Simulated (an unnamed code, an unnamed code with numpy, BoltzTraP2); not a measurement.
## GeBr2 (invented, fluorite type): Seebeck coefficient, 300 K against p-type doping, fitted and tested on a withheld row

System: GeBr2 (invented, fluorite type), 1 Ge and 2 Br in the cell, space group Fm-3m. Cell as run: a = 4.950, b = 4.950, c = 4.950 Å, angles 60.0, 60.0, 60.0°, 3 atoms. From the study “Carriers in GeBr2 (invented, fluorite type)”.

Method: DFT PBE, scalar-relativistic, plane waves, PAW (unnamed code). Settings shared by all rows: cutoff 420 eV. Semilocal functionals usually give gaps that are too small, and light masses that are too light along with them. Spin–orbit coupling is left out, which can shift and split bands of the heavier elements. The structure was built on a prototype and is not known to exist; its stability against other structures was not tested.

Boltzmann transport in rigid bands with a constant relaxation time, without phonon drag. Mean of the diagonal.

Computed values, one withheld:

| p-type doping (cm⁻³) | Seebeck coefficient, 300 K (μV/K) |
| --- | --- |
| 1.000e17 | ? |
| 1.000e18 | 652.8 |
| 3.000e18 | 558.3 |
| 1.000e19 | 454.8 |
| 3.000e19 | 360.9 |
| 1.000e20 | 259.9 |
| 3.000e20 | 172.7 |
| 1.000e21 | 93.7 |

What Seebeck coefficient, 300 K should the row at p-type doping = 1.000e17 cm⁻³ hold? Fit a suitable law to the other rows.

**Law.** For a non-degenerate semiconductor the Seebeck coefficient moves by (k/e) ln 10 = 198 μV/K for each decade of carriers, a straight line in log10 n. Only rows with |S| over 200 μV/K (a picked bound, near the onset of degeneracy) and past any maximum of |S| are used. In symbols, S = c0 + c1 log10 n, with Seebeck coefficient, 300 K in μV/K.

**Fit.** Least squares on 5 rows: the means are 18.9908 for log10 n and 457.34 for the value; the sums about the means are Sxx = 2.50063 and Sxy = -491.704. So c1 = Sxy/Sxx = -196.632 and c0 = 457.34 − c1 × 18.9908 = 4191.53.

| p-type doping (cm⁻³) | log10 n | computed | fit | computed − fit |
| --- | --- | --- | --- | --- |
| 1.000e18 | 18 | 652.8 | 652.15 | 0.65 |
| 3.000e18 | 18.477 | 558.3 | 558.36 | -0.06 |
| 1.000e19 | 19 | 454.8 | 455.52 | -0.72 |
| 3.000e19 | 19.477 | 360.9 | 361.73 | -0.83 |
| 1.000e20 | 20 | 259.9 | 258.89 | 1.01 |

The slope is -197 μV/K a decade, 99 % of the non-degenerate 198.

**Prediction.** At p-type doping = 1.000e17 cm⁻³, log10 n = 17, so the law predicts 848.79 μV/K. The computed value is 851.2 μV/K, 2.41 above the prediction (0.3 % of it). The row lies beyond the fitted rows, so this is an extrapolation. The miss is 3.3 times the rms residual of the fit, 0.73.

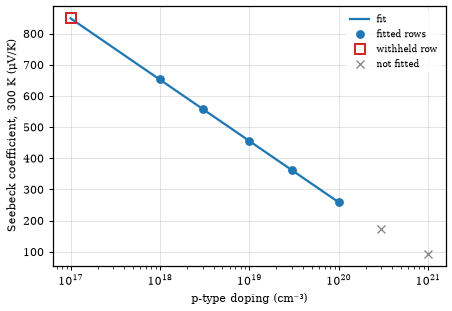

The rows, the fitted law and the withheld row.

Wall times in the study that this comes from, which may hold more runs than are used here (unnamed code, PBE, GeBr2, 3 atoms, cutoff 420 eV), all on 2 threads of Arm Neoverse V1, shared host:

| run | k-mesh | dense mesh | runs | wall time |
| --- | --- | --- | --- | --- |
| SCF | 6×6×6 | – | 1 | 1.4 s |
| cell relaxation | 6×6×6 | – | 1 | 4.5 s |
| cell relaxation | 8×8×8 | – | 2 | 4.7 to 5.2 s each |
| SCF, dense-mesh levels and bands, from a saved state | 8×8×8 | 14×14×14 | 1 | 6.2 s |
| SCF and states at listed k-points, from a saved state | 8×8×8 | – | 3 | 2.5 to 7 s each |

[Hosts, paths, dates, database ids (printed as entryN), source tags and the programs' standing remarks are cut or masked in the printed files.]
